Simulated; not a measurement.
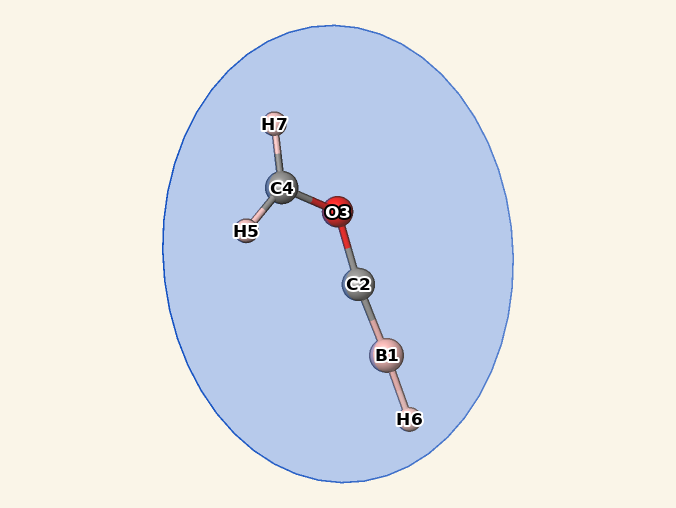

A disc through the centre of mass is drawn in. Distant atoms are faded towards the background colour. The computed structure is the end point of a PBE0-D4/def2-TZVP optimisation. No frequency run is at hand to confirm it as a minimum.

Question: Is the plane of the disc a mirror plane of the structure?

Answer: Yes. The reflection leaves B1, C2, O3, C4, H5, H6, H7 in place. The point group is Cs.

Cost: a run of the PBE0-D4/def2-TZVP calculation behind this (7 atoms in its input) took 44 s (wall time) on 2 threads of Intel Xeon at 2.5 GHz. The host was shared, so the time is rough. The program was a development build.
